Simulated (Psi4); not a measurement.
# UCAM-B3LYP/def2-SVPD run of C2H5S (SMILES [CH2]SC)

Aim: the vertical doublet–quartet gap of C2H5S at UCAM-B3LYP/def2-SVPD, from 2 runs. 

The results are computed with Psi4 1.11.

1 further run of the same task is left out (set aside as unsound or not needed).

## 1. Starting point

C2H5S: 8 atoms, total charge 0, spin state doublet. As SMILES, `[CH2]SC`. The coordinates come from a PBE0-D4/def2-TZVP relaxation. This is one conformer, not always the lowest.

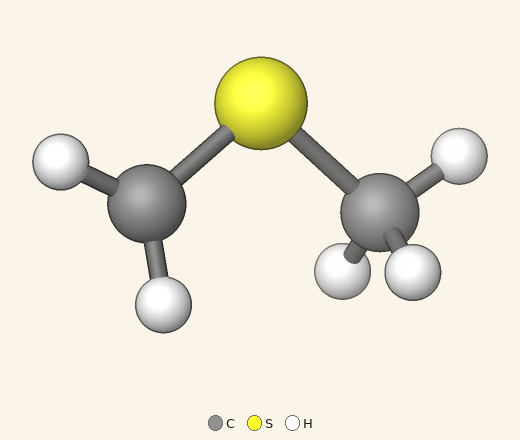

The structure, seen from a chosen angle (carbon grey, sulfur yellow, hydrogen white).

## 2. Energy and forces at UCAM-B3LYP/def2-SVPD

File job.json:

```json
{
  "schema_name": "qcschema_input",
  "schema_version": 1,
  "molecule": {
    "schema_name": "qcschema_molecule",
    "schema_version": 2,
    "symbols": ["C", "S", "C", "H", "H", "H", "H", "H"],
    "geometry": [-1.44885302, 2.09211579, -1.30050952, 1.59549577, 1.17578759, -0.91292669, 1.22851095, -1.64916399, 0.92464299, -2.97159433, 1.17276403, -0.29800981, -1.79070448, 3.7694367, -2.41166848, 0.29763186, -1.22983376, 2.71553644, 3.11615838, -2.38199978, 1.30013157, 0.14702069, -3.05682098, -0.12245425],
    "molecular_charge": 0,
    "molecular_multiplicity": 2,
    "fix_symmetry": "c1",
    "fix_com": true,
    "fix_orientation": true
  },
  "driver": "gradient",
  "model": {
    "method": "cam-b3lyp",
    "basis": "def2-SVPD"
  },
  "keywords": {
    "reference": "uks",
    "puream": true,
    "e_convergence": 1e-09,
    "d_convergence": 1e-08,
    "scf_type": "pk",
    "dft_radial_points": 99,
    "dft_spherical_points": 590,
    "maxiter": 200,
    "scf_properties": ["QUADRUPOLE", "WIBERG_LOWDIN_INDICES", "MULLIKEN_CHARGES"]
  }
}
```

Run with:

```console
$ psi4 --qcschema job.json -n 1 --memory 1600MB
```

stdout:

```text
[...]
  Running in c1 symmetry.
[...]
  Nuclear repulsion =  104.731076858877529
[...]
  Multiplicity = 2
[...]
  Nalpha       = 17
  Nbeta        = 16
[...]
    Number of basis functions: 107
[...]
   @UKS iter   1:  -476.94847931451039   -2.47760e-01   5.41462e-03 DIIS/ADIIS
[...]
   @UKS iter  14:  -477.13449629177131   -1.81899e-12   5.95102e-09 DIIS
[...]
   @S^2 Observed:                7.564889215E-01
[...]
    Orbital Energies [Eh]
    ---------------------
    Alpha Occupied:
       1A    -88.942436     2A    -10.291885     3A    -10.273420
       4A     -8.032771     5A     -6.002619     6A     -5.998160
       7A     -5.995948     8A     -0.904539     9A     -0.780176
      10A     -0.667059    11A     -0.530157    12A     -0.512463
      13A     -0.509357    14A     -0.450710    15A     -0.394304
      16A     -0.375401    17A     -0.229771
    Alpha Virtual:
      18A      0.046390    19A      0.058735    20A      0.064808
      21A      0.084816    22A      0.101422    23A      0.111513
      24A      0.122008    25A      0.138781    26A      0.155030
[...]
  @UKS Final Energy:  -477.13449629177131
   => Energetics <=
    Nuclear Repulsion Energy =            104.7310768588775289
    One-Electron Energy =                -862.6016778696904339
    Two-Electron Energy =                 309.3971007429332190
    DFT Exchange-Correlation Energy =     -28.6609960238915740
    Empirical Dispersion Energy =           0.0000000000000000
    VV10 Nonlocal Energy =                  0.0000000000000000
    Total Energy =                       -477.1344962917713133
[...]
 Multipole Moments:
 ------------------------------------------------------------------------------------
     Multipole            Electronic (a.u.)      Nuclear  (a.u.)        Total (a.u.)
 ------------------------------------------------------------------------------------
 L = 1.  Multiply by 2.5417464519 to convert [e a0] to [Debye]
 Dipole X            :        -23.1635690           23.0043920           -0.1591770
 Dipole Y            :        -20.1855974           19.7438585           -0.4417389
 Dipole Z            :         16.0183628          -15.6784907            0.3398721
 Magnitude           :                                                    0.5796410
 L = 2.  Multiply by 1.3450342976 to convert [e a0^2] to [Debye ang]
 Quadrupole XX       :       -104.4622156           84.2378317          -20.2243840
 Quadrupole XY       :         17.5685720          -18.8007481           -1.2321761
[...]
  Mulliken Charges: (a.u.)
   Center  Symbol    Alpha    Beta     Spin     Total
       1     C     3.11116  2.24196  0.86920  0.64689
       2     S     8.24031  8.03862  0.20169 -0.27892
       3     C     2.77864  2.78551 -0.00687  0.43586
       4     H     0.58376  0.62824 -0.04448 -0.21200
       5     H     0.67182  0.70988 -0.03806 -0.38171
       6     H     0.52166  0.51360  0.00807 -0.03526
       7     H     0.56980  0.56911  0.00069 -0.13892
       8     H     0.52285  0.51309  0.00976 -0.03593
   Total alpha = 17.00000, Total beta = 16.00000, Total charge = -0.00000
[...]
  -Total Gradient:
     Atom            X                  Y                   Z
    ------   -----------------  -----------------  -----------------
       1        0.003394718754    -0.001576345101     0.001021830101
       2       -0.008795986920    -0.001885201520     0.001992635216
       3       -0.000635434674     0.000416641262    -0.000285659402
       4        0.004227544129     0.002520184081    -0.002535931981
       5        0.001080717926    -0.004132836962     0.002850044173
       6        0.001985550435    -0.000414741807    -0.003854550529
       7       -0.003510996326     0.001858927192    -0.001023882923
       8        0.002261565549     0.003210214875     0.001839809056
[...]
```

The result, in JSON:

```text
{
 "driver": "gradient",
 "model": {
  "method": "cam-b3lyp",
  "basis": "def2-SVPD"
 },
 "success": true,
 "return_result": [0.0033947187537496995, -0.0015763451005407006, 0.0010218301014360952, -0.008795986920411086, -0.0018852015195372912, 0.001992635215573399, -0.0006354346743790472, 0.00041664126151483294, -0.0002856594019310099, 0.004227544128826283, 0.00252018408132805, -0.0025359319813202663, 0.0010807179262627004, -0.004132836962382314, 0.0028500441728807474, 0.001985550434794675, -0.0004147418067041303, -0.003854550529454548, -0.0035109963256207133, 0.0018589271920738254, -0.0010238829227702528, 0.002261565549013994, 0.0032102148748679726, 0.0018398090558854885],
 "properties": {
  "calcinfo_nbasis": 107,
  "calcinfo_nmo": 107,
  "calcinfo_nalpha": 17,
  "calcinfo_nbeta": 16,
  "calcinfo_natom": 8,
  "nuclear_repulsion_energy": 104.73107685887753,
  "return_energy": -477.1344962917713,
  "return_gradient": [0.0033947187537496995, -0.0015763451005407006, 0.0010218301014360952, -0.008795986920411086, -0.0018852015195372912, 0.001992635215573399, -0.0006354346743790472, 0.00041664126151483294, -0.0002856594019310099, 0.004227544128826283, 0.00252018408132805, -0.0025359319813202663, 0.0010807179262627004, -0.004132836962382314, 0.0028500441728807474, 0.001985550434794675, -0.0004147418067041303, -0.003854550529454548, -0.0035109963256207133, 0.0018589271920738254, -0.0010238829227702528, 0.002261565549013994, 0.0032102148748679726, 0.0018398090558854885],
  "scf_one_electron_energy": -862.6016778696904,
  "scf_two_electron_energy": 309.3971007429332,
  "scf_xc_energy": -28.660996023891574,
  "scf_dipole_moment": [-0.15917701833797437, -0.44173892721591557, 0.3398720800918955],
  "scf_total_energy": -477.1344962917713,
  "scf_total_gradient": [0.0033947187537496995, -0.0015763451005407006, 0.0010218301014360952, -0.008795986920411086, -0.0018852015195372912, 0.001992635215573399, -0.0006354346743790472, 0.00041664126151483294, -0.0002856594019310099, 0.004227544128826283, 0.00252018408132805, -0.0025359319813202663, 0.0010807179262627004, -0.004132836962382314, 0.0028500441728807474, 0.001985550434794675, -0.0004147418067041303, -0.003854550529454548, -0.0035109963256207133, 0.0018589271920738254, -0.0010238829227702528, 0.002261565549013994, 0.0032102148748679726, 0.0018398090558854885],
  "scf_iterations": 14
 }
}
```

It took 49 s on 1 thread of Intel Xeon 6975P-C (Granite Rapids), shared host; peak memory 0.75 GiB.

## 3. The quartet at the same level

File c2h5s.py:

```python
import psi4

psi4.set_memory('1600 MB')
psi4.set_num_threads(1)
psi4.core.set_output_file('run.log', False)

molecule = psi4.geometry("""
0 4
C     -0.766700     1.107100    -0.688200
S      0.844300     0.622200    -0.483100
C      0.650100    -0.872700     0.489300
H     -1.572500     0.620600    -0.157700
H     -0.947600     1.994700    -1.276200
H      0.157500    -0.650800     1.437000
H      1.649000    -1.260500     0.688000
H      0.077800    -1.617600    -0.064800
symmetry c1
""")

psi4.set_options({
    'reference': 'uks',
    'puream': True,
    'e_convergence': 1e-09,
    'd_convergence': 1e-08,
    'scf_type': 'pk',
    'dft_radial_points': 99,
    'dft_spherical_points': 590,
    'maxiter': 200,
})

e_tot, wfn = psi4.gradient('cam-b3lyp/def2-SVPD', molecule=molecule, return_wfn=True)
psi4.oeprop(wfn, 'WIBERG_LOWDIN_INDICES', 'QUADRUPOLE', 'LOWDIN_CHARGES')
print('gradient / Eh bohr^-1')
print(e_tot.np.round(6))
print(f'energy = {wfn.energy():.10f} Eh')
```

Run with:

```console
$ python c2h5s.py
```

run.log, cut to the lines that bear on the results:

```text
[...]
  Running in c1 symmetry.
[...]
  Nuclear repulsion =  104.731076808614020
[...]
  Multiplicity = 4
[...]
  Nalpha       = 18
  Nbeta        = 15
[...]
    Number of basis functions: 107
[...]
   @UKS iter   1:  -476.71250332848496   -1.17845e-02   5.36285e-03 ADIIS/DIIS
[...]
   @UKS iter  19:  -476.89748681865592   -2.63185e-11   9.56665e-09 DIIS
[...]
   @S^2 Observed:                3.758293834E+00
[...]
  @UKS Final Energy:  -476.89748681865592
   => Energetics <=
    Nuclear Repulsion Energy =            104.7310768086140200
    One-Electron Energy =                -861.2626514510403695
    Two-Electron Energy =                 308.2858156171719770
    DFT Exchange-Correlation Energy =     -28.6517277934015624
    Empirical Dispersion Energy =           0.0000000000000000
    VV10 Nonlocal Energy =                  0.0000000000000000
    Total Energy =                       -476.8974868186559206
[...]
  -Total Gradient:
     Atom            X                  Y                   Z
    ------   -----------------  -----------------  -----------------
       1        0.070442692701    -0.004530623579    -0.001624710752
       2       -0.119425225408    -0.046514306091     0.035691018997
       3        0.016651346972     0.041017645348    -0.024220705519
       4        0.016139938687     0.004996775399    -0.007270054262
       5       -0.000524658107    -0.002148418790     0.003842198862
       6        0.009505524340     0.000422982550    -0.011777361540
       7       -0.002775333627    -0.004056419252     0.002929211925
       8        0.009992728894     0.010809630137     0.002434322899
[...]
 Multipole Moments:
 ------------------------------------------------------------------------------------
     Multipole            Electronic (a.u.)      Nuclear  (a.u.)        Total (a.u.)
[...]
```

Standard output:

```text
gradient / Eh bohr^-1
[[ 0.070443 -0.004531 -0.001625]
 [-0.119425 -0.046514  0.035691]
 [ 0.016651  0.041018 -0.024221]
 [ 0.01614   0.004997 -0.00727 ]
 [-0.000525 -0.002148  0.003842]
 [ 0.009506  0.000423 -0.011777]
 [-0.002775 -0.004056  0.002929]
 [ 0.009993  0.01081   0.002434]]
energy = -476.8974868187 Eh
```

Run time: 63 s. Hardware: 1 thread of Intel Xeon 6975P-C (Granite Rapids), shared host; peak memory 0.75 GiB.

## 4. Results

Level: UCAM-B3LYP/def2-SVPD.

| quantity | value |
| --- | --- |
| doublet: total energy | -477.13450 Eh |
| doublet: dipole moment | 1.47 D |
| doublet: HOMO energy (highest over α and β) | -6.25 eV |
| doublet: LUMO energy (lowest over α and β) | -0.14 eV |
| doublet: ⟨S²⟩ | 0.756 |
| doublet: largest force on an atom | 0.474 eV/Å |
| quartet: total energy | -476.89749 Eh |
| quartet: dipole moment | 1.90 D |
| quartet: HOMO energy (highest over α and β) | -2.65 eV |
| quartet: ⟨S²⟩ | 3.758 |
| quartet: largest force on an atom | 6.841 eV/Å |
| vertical energy of the quartet above the doublet | 6.449 eV |

**Reading.** At this shape the quartet lies 6.45 eV (622 kJ/mol) above the doublet. The largest force (doublet) is 0.47 eV/Å: the shape isn't a stationary point for this species at this level. Mulliken charges (doublet) run from -0.38 on H5 to +0.65 on C1; in a basis this large or diffuse they mean little.
